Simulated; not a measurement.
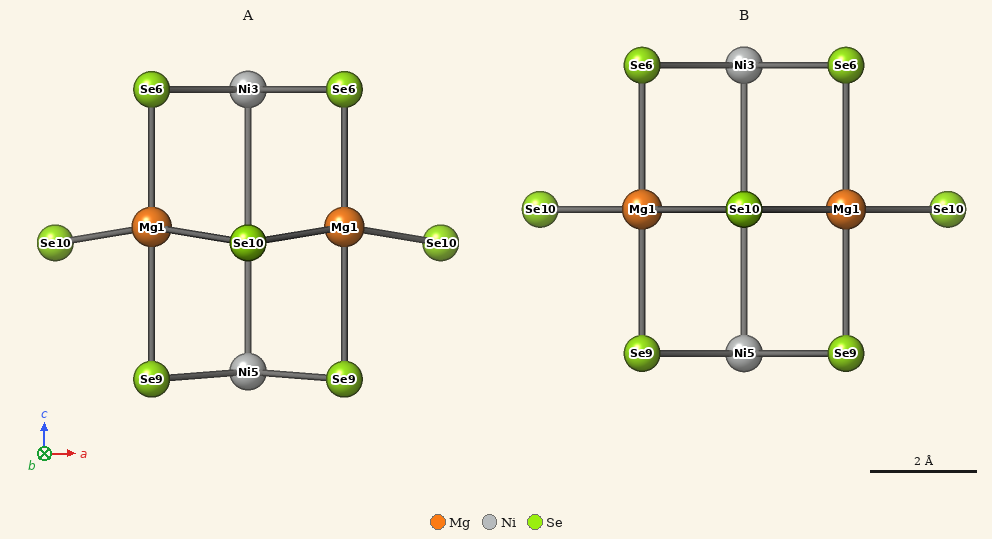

Two geometries of solid Mg2Ni3Se5 (a generated structure, set up in I4/mmm) (coarse preliminary run), drawn at one scale. One is the start of a relaxation, the other its converged end. A ball-and-stick model of the atoms within 4.2 Å of the atom that moves most (axes of the conventional cell (2 times the calculation's cell)), seen along the b axis. Lengths and directions refer to the drawn axes.

All numbers below come from DFT PBE, scalar-relativistic, plane waves, PAW. Settings: plane-wave cutoff 420 eV; k-point mesh 6 × 6 × 6; occupations gaussian; smearing width 0.1 eV; collinear spin; cell and atoms relaxed; force threshold 0.04 eV/Å; at most 70 steps.

**Which of the two is the end point?**

Structure A is the relaxed one. After 5 accepted moves (7 points after the start) the energy has fallen by 124 meV per atom. The largest force component goes from 0.66 to 0.033 eV/Å. The pressure goes from −7.83 to 0.09 GPa. The line search rejected the trial step at point 2 of the run. The SCF was repeated once at an unchanged geometry on a basis and grid sized afresh for the cell, which shifted the energy by 0.5 meV per atom at most. The largest moves relative to the cell, 0.27 Å, are those of Se7 and Se10. Se10 goes along −c. By element the largest moves are Se 0.27 Å, Ni 0.07 Å, Mg 0.03 Å. The volume changes by −13.6 %, with a = b 3.873 → 3.662 Å (−5.4 %), c 27.387 → 26.466 Å (−3.4 %). Near-neighbour distances that change, for instance: Ni5–Se10 2.739 → 2.447 Å, Ni3–Se10 2.739 → 2.916 Å, Mg1–Se9 2.739 → 2.894 Å, Ni3–Se6 2.739 → 2.590 Å. Among the angles between lasting bonds that change: Se10–Mg1–Se10 180.0° → 166.6°, Mg1–Se10–Mg1 180.0° → 166.6°, Se6–Mg1–Se10 90.0° → 96.7°. The space group stays I4/mmm (No. 139). The program noted that the starting moments weren't kept. The run may lie on a higher electronic state than the lowest, so the end point isn't shown to be the ground-state structure.

The PBE cell relaxation behind this (10 atoms in its input) took 9.8 min of wall time on 4 threads of Intel Xeon Platinum 8259CL (Skylake/Cascade Lake), with a peak memory of 3.3 GiB. The command was `dft run input.yaml --threads 4 --pin off --max-ram 8192MiB --backend cpu --events-out ev --progress --plain --runs-dir out`. The host was shared with other jobs. The program was a development build.
